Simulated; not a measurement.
# CH6AlFOSi: vertical energies of changing the electron count, by script

What does it cost to change the electron count of CH6AlFOSi? Aim: vertical energies of changing the electron count, for CH6AlFOSi, run from a script. SMILES: C[O][Al]([F])[SiH3].

Program: an electronic-structure code, driven from Python. Level of theory: PBE/def2-SVPD. These are calculated values, not measurements.

### Step 1. Starting point

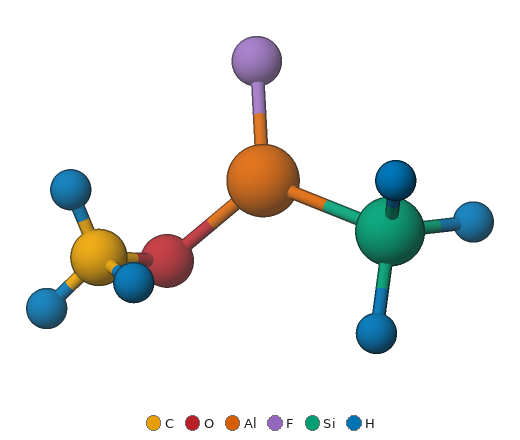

The structure that the script starts from, seen from a chosen angle (carbon amber, oxygen red, aluminium orange, fluorine purple, silicon teal, hydrogen blue).

The script holds or builds the structure itself.

### Step 2. The script

Contents of ip_ch6alfosi.py:

```python
"""Removing and adding an electron on CH6AlFOSi at fixed geometry."""

import dft

BASIS_SET = "def2-SVPD"
FUNCTIONAL = "PBE"


def single_point(molecule, charge=0, unpaired=0):
    calc = (
        molecule.calculation()
        .basis(gaussian=BASIS_SET)  # atom-centred Gaussian functions
        .functional(FUNCTIONAL)
    )
    if charge:
        calc = calc.charge(charge)
    if unpaired:
        calc = calc.spin("collinear", total=unpaired)
    return calc.run(threads=1).report["free_energy_ev"]

geometry_ang = [
    ("C", [0.1105, -1.4045, 1.6191]),
    ("O", [0.9979, -0.3771, 1.2643]),
    ("Al", [0.8589, -0.0152, -0.5649]),
    ("F", [1.9766, -0.9354, -1.7194]),
    ("Si", [-0.6082, 1.6176, -1.3525]),
    ("H", [0.1417, -1.5437, 2.6942]),
    ("H", [0.2953, -2.3138, 1.0806]),
    ("H", [-0.9383, -0.996, 1.401]),
    ("H", [-1.317, 2.2347, -0.1502]),
    ("H", [0.1384, 2.6731, -2.0246]),
    ("H", [-1.5906, 1.0033, -2.227]),
]
mol = dft.Crystal.molecule()
for symbol, xyz in geometry_ang:
    mol = mol.atom(symbol, xyz)

# total-energy differences at one geometry
parent = single_point(mol, 0, 0)
cation = single_point(mol, 1, 1)
print(f"E(N)   = {parent:.5f} eV")
print(f"E(N-1) = {cation:.5f} eV  (1 unpaired)")
print(f"vertical ionisation energy {cation - parent:.3f} eV")
anion = single_point(mol, -1, 1)
print(f"E(N+1) = {anion:.5f} eV  (1 unpaired)")
print(f"vertical electron affinity {parent - anion:.3f} eV" + ("" if anion < parent else " (unbound in this basis)"))
print(f"fundamental gap IP - EA = {cation + anion - 2 * parent:.3f} eV")
```

### Step 3. What the engine is handed

The engine receives this input (first run):

```yaml
crystal:
  periodic: [false, false, false]
  atoms:
    - { symbol: C, position_ang: [0.1105, -1.4045, 1.6191] }
    - { symbol: O, position_ang: [0.9979, -0.3771, 1.2643] }
    - { symbol: Al, position_ang: [0.8589, -0.0152, -0.5649] }
    - { symbol: F, position_ang: [1.9766, -0.9354, -1.7194] }
    - { symbol: Si, position_ang: [-0.6082, 1.6176, -1.3525] }
    - { symbol: H, position_ang: [0.1417, -1.5437, 2.6942] }
    - { symbol: H, position_ang: [0.2953, -2.3138, 1.0806] }
    - { symbol: H, position_ang: [-0.9383, -0.996, 1.401] }
    - { symbol: H, position_ang: [-1.317, 2.2347, -0.1502] }
    - { symbol: H, position_ang: [0.1384, 2.6731, -2.0246] }
    - { symbol: H, position_ang: [-1.5906, 1.0033, -2.227] }
basis:
  gaussian:
    orbitals: def2-SVPD
hamiltonian:
  xc: pbe
```

### Step 4. Launch

Started as:

```console
$ python ip_ch6alfosi.py
```

Standard output:

```text
E(N)   = -20352.55646 eV
E(N-1) = -20343.08420 eV  (1 unpaired)
vertical ionisation energy 9.472 eV
E(N+1) = -20352.90519 eV  (1 unpaired)
vertical electron affinity 0.349 eV
fundamental gap IP - EA = 9.124 eV
```

Run time: 56 s. Hardware: 1 thread of Arm Neoverse V1, shared host; peak memory 0.38 GiB.

### Step 5. What changed from run to run

The engine's inputs for the other runs:

Run 2, against run 1:

```diff
@@ -19,0 +20,4 @@
+magnetization:
+  spin_polarized: true
+  initial_magnetization: 1.0
+total_charge: 1.0
```

Run 3, against run 1:

```diff
@@ -19,0 +20,4 @@
+magnetization:
+  spin_polarized: true
+  initial_magnetization: 1.0
+total_charge: -1.0
```

### Step 6. The runs side by side

One row for each of the 3 runs:

```tsv
run	system	unpaired or total moment	energy (eV)	<S²>	SCF cycles	CPU time (s)
1	CH6AlFOSi	not set	-20352.5565	0.00	19	6.1
2	CH6AlFOSi, charge +1	1	-20343.0842	0.75	59	29
3	CH6AlFOSi, charge -1	1	-20352.9052	0.76	37	20
```

Totals carry meaning only in balanced differences at one level of theory.

### Step 7. Results

| quantity | value |
| --- | --- |
| vertical ionisation energy | 9.472 eV |
| vertical electron affinity | 0.349 eV |
| runs compared | 3 |

What this shows: The ionisation energy is a difference of two total energies at the neutral geometry. The anion lies below the neutral molecule at this geometry. At this unrelaxed geometry removing an electron costs 9.47 eV and adding one releases 0.35 eV. The geometry is a force-field or estimated start, not a minimum of this method, and the basis set is short of its limit. All parts are taken at fixed geometry, without zero-point energy. At an unrelaxed start these energies can be a whole eV from those at the minimum, and a small affinity can change sign.
